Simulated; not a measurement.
# Neighbours in LaP, shell by shell

LaP in the cubic space group F4̄3m, a = 6.543 Å. The picture shows the structure after relaxing cell and atoms with PBEsol.

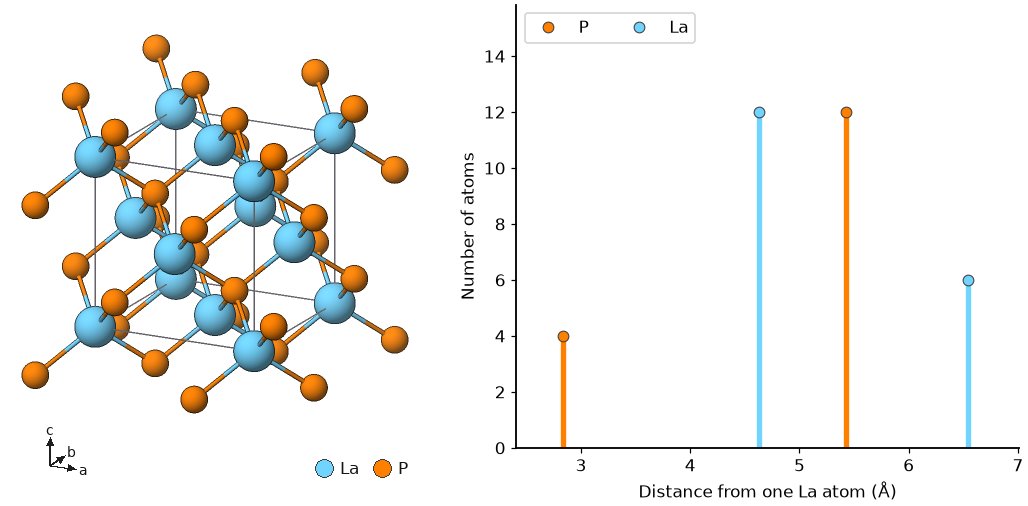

Counting outward from one La, the atoms come in shells: 4 P at 2.83 Å, 12 La at 4.63 Å, 12 P at 5.43 Å and 6 La at 6.54 Å. These are the distances at which a pair distribution function of the crystal peaks. The nearest other La atoms lie 4.63 Å away, 1.63 times as far as the first shell.

| distance (Å) | element | atoms |
| --- | --- | --- |
| 2.833 | P | 4 |
| 4.627 | La | 12 |
| 5.425 | P | 12 |
| 6.543 | La | 6 |

The structure was constructed for the calculation and doesn't come from an experiment.

Run time: 13 s on 4 threads of Arm Neoverse V2, shared host (cell relaxation, PBEsol, LaP, 2 atoms, k-mesh 6×6×6, cutoff 1496.6 eV).
